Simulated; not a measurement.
# Band structure of honeycomb AlN 5 layers in an electric field

Honeycomb AlN 5 layers, a = 3.244 Å in the plane. Computed with PBE (a plane-wave cutoff of 420 eV and 18 × 18 × 1 k-points). The field stands at right angles to the layer. Each panel has its zero at its own valence-band top.

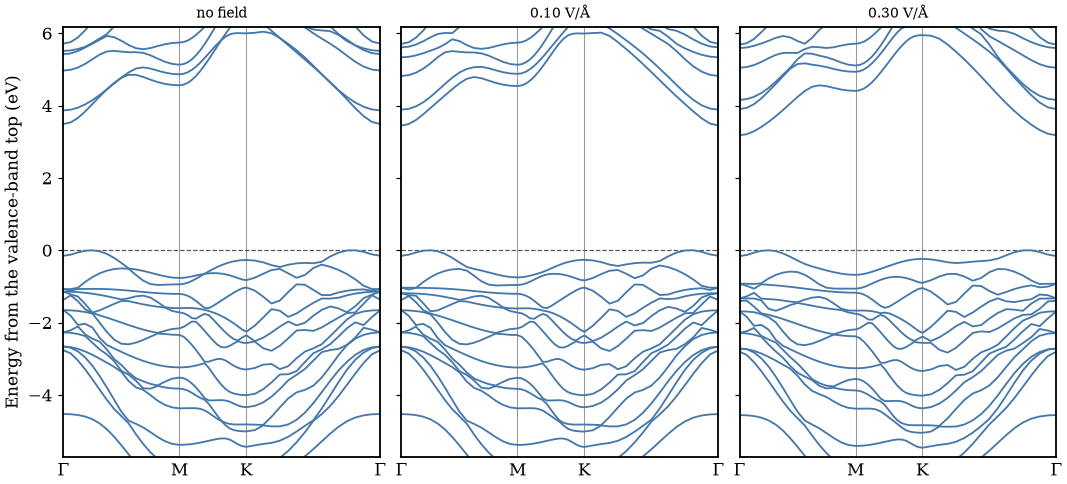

| field | gap on the path (eV) | smallest vertical gap (eV) | valence top | conduction bottom |
| --- | --- | --- | --- | --- |
| no field | 3.49 | 3.64 | between Γ and K (about 19 % of the way from Γ) | Γ |
| 0.10 V/Å | 3.45 | 3.60 | between Γ and K (about 19 % of the way from Γ) | Γ |
| 0.30 V/Å | 3.18 | 3.34 | between Γ and M (about 25 % of the way from Γ) | Γ |

The gap on this path is largest with no field, 3.49 eV, and smallest with 0.30 V/Å, 3.18 eV. PBE as a rule gives too small a gap, so the measured one is probably larger.

Measured cost of the runs behind these results (PBE-D3(BJ), AlN, 10 atoms, k-mesh 18×18×1, cutoff 420 eV), all on 2 threads of Arm Neoverse V1, shared host:

| run | runs | wall time |
| --- | --- | --- |
| SCF, bands and DOS | 1 | 31 s |
| SCF and bands | 2 | 36 to 39 s each |
